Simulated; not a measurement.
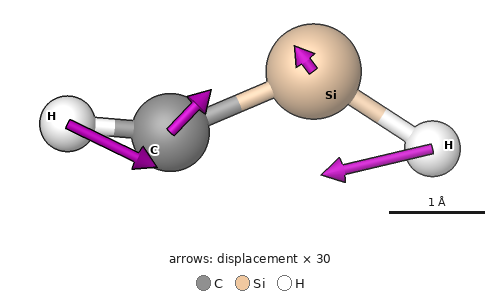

This is a relaxation of CH2Si. The starting structure is drawn; purple arrows show the displacements, 30 times their true length. The two geometries are superimposed by the best rigid fit.

The picture is a ball-and-stick view, seen at a tilt.

Computed with RKS PBE0-D4/def2-TZVP. Settings: force threshold 0.005 eV/Å; at most 200 steps.

> Atoms of which element are displaced furthest, and by how much?

Hydrogen: up to 0.041 Å, against 0.021 Å for carbon.

> What happened in the run?

The largest move after the best rigid fit is that of an H atom, 0.041 Å. By element the largest moves are H 0.041 Å, C 0.021 Å, Si 0.012 Å. Among the contacts that change: C–Si 1.659 → 1.636 Å, C–H 1.098 → 1.078 Å, H–Si 1.500 → 1.483 Å. The energy falls by 1.97 kJ/mol in 5 geometry steps. Largest force component: 0.64 eV/Å at the start, 0.0011 eV/Å at the end. The run took 4.1 s on 2 threads of Arm Neoverse V2 (shared host).
